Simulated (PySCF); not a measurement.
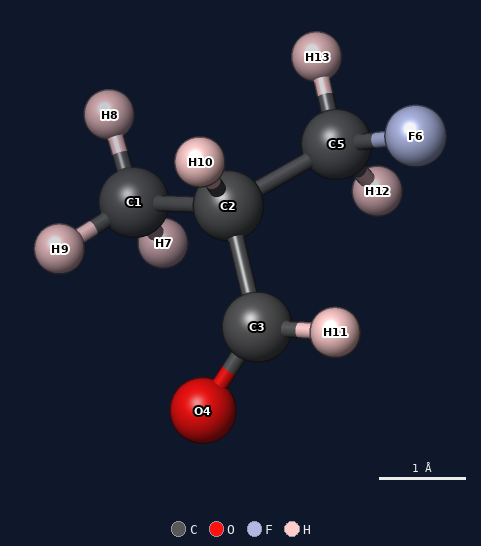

*The structure (ball-and-stick view, seen at a tilt; atoms are numbered from 1 in the order of the input).*

Bond lengths as drawn: C–C 1.51 to 1.53 Å, C–F 1.37 Å, C–H 1.09 to 1.11 Å and C–O 1.20 Å.

Excited-state calculation of C4H7FO

C4H7FO, computed with TDDFT LDA/6-31G*, vertical, gas phase, core orbitals frozen in the response (PySCF 2.14.0).

The geometry comes from this level: GFN2-xTB. It belongs to a series of runs on one base structure; here: LDA/6-31G*; 1 states; guess vsap.

The input:
```
{"job": {"kind": "uv", "xc": "LDA", "basis": "6-31G*", "nstates": 1, "ntriplets": 5, "tda": false, "scf": {"guess": "vsap"}}, "charge": 0, "multiplicity": 1}
C      1.349503    -0.485663     0.117391
C      0.012930     0.039852    -0.393286
C     -1.036477    -1.049133    -0.454407
O     -0.826848    -2.219477    -0.318867
C     -0.489517     1.202521     0.466021
F     -1.607993     1.767738    -0.092626
H      1.250765    -0.824681     1.145719
H      2.112581     0.286957     0.073236
H      1.665336    -1.330564    -0.487938
H      0.120067     0.410950    -1.421113
H     -2.052820    -0.660161    -0.654103
H     -0.767172     0.869268     1.471394
H      0.265257     1.992879     0.530851
```

The first line tells a small driver script what to run in PySCF; the rest is the geometry in Å.

Launch command:
```bash
OMP_NUM_THREADS=1 python <driver script> task.json out
```

Log:
```
final grid: 105248 points
cycle   1  E = -326.5707411211  dE =  1.350e+00  |g| = 2.888e+00  |ddm| = 6.574e+00
cycle   2  E = -308.3841989973  dE =  1.819e+01  |g| = 8.731e+00  |ddm| = 1.004e+01
cycle   3  E = -328.1381377043  dE = -1.975e+01  |g| = 2.051e+00  |ddm| = 7.866e+00
cycle   4  E = -328.8508664845  dE = -7.127e-01  |g| = 9.815e-01  |ddm| = 2.289e+00
cycle   5  E = -328.9538563750  dE = -1.030e-01  |g| = 6.093e-01  |ddm| = 1.034e+00
cycle   6  E = -329.0248314525  dE = -7.098e-02  |g| = 1.151e-01  |ddm| = 5.417e-01
cycle   7  E = -329.0269392641  dE = -2.108e-03  |g| = 6.108e-02  |ddm| = 1.684e-01
cycle   8  E = -329.0277061199  dE = -7.669e-04  |g| = 1.279e-02  |ddm| = 5.625e-02
cycle   9  E = -329.0277448388  dE = -3.872e-05  |g| = 2.336e-03  |ddm| = 1.321e-02
cycle  10  E = -329.0277459798  dE = -1.141e-06  |g| = 1.060e-03  |ddm| = 4.102e-03
cycle  11  E = -329.0277462675  dE = -2.877e-07  |g| = 1.097e-04  |ddm| = 1.404e-03
cycle  12  E = -329.0277462702  dE = -2.759e-09  |g| = 3.681e-05  |ddm| = 1.574e-04
cycle  13  E = -329.0277462706  dE = -3.087e-10  |g| = 1.036e-05  |ddm| = 4.826e-05
converged SCF energy = -329.0277462706

Static polarisability (au): isotropic 45.237, principal 37.292 47.221 51.197

Singlet excitations
state   eV       nm        f      main configurations
  1   4.0355    307.2   0.00023   H->L 1.00

Triplet excitations (Tamm-Dancoff, eV): 3.4862 5.7593 5.9698 6.5233 6.9994
```

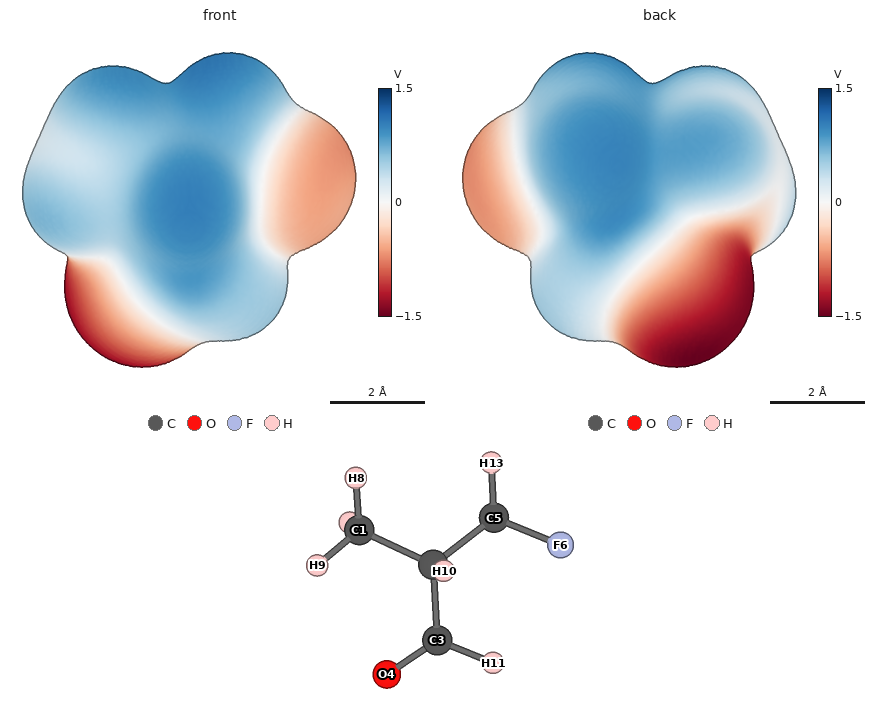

*The molecular electrostatic potential painted on the density surface at 0.002 e/bohr³, seen face on and from behind; red is negative and blue positive. The bare structure is drawn below in the same view.*

Its dipole moment is 2.20 D.

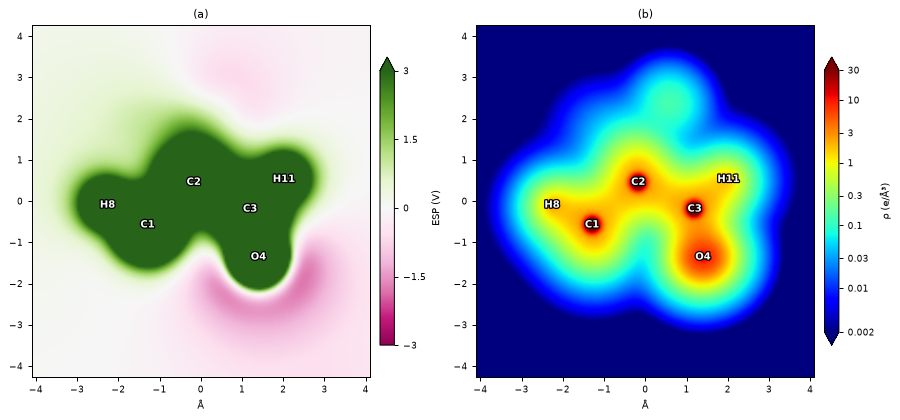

*(a) molecular electrostatic potential; (b) electron density on the plane of atoms C1, C2 and C3.*

C–O (1.20 Å): ρ at the midpoint is about 3.4 e/Å³.

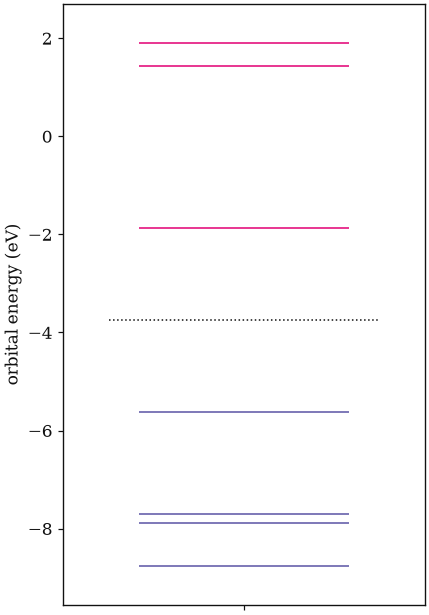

*Orbital energies near the frontier; the dotted line parts filled from empty levels, and levels within 0.02 eV of each other stand side by side.*

Highest filled −5.61 eV, lowest empty −1.87 eV, 3.74 eV apart.

Summary:

- outcome: converged
- total energy: −329.027746 hartree
- HOMO: −5.61 eV
- LUMO: −1.87 eV
- dipole moment: 2.20 D
- mean polarisability: 45.24 a.u.
- lowest singlet excitation: 4.04 eV
- hardware: 1 CPU thread, shared host
- wall time: 17 s
- peak memory: 0.37 GiB

Settings chosen away from the usual ones: LDA/6-31G*; 1 states; guess vsap.

Hardware: one thread of Arm Neoverse N1. The machine was shared with other jobs.
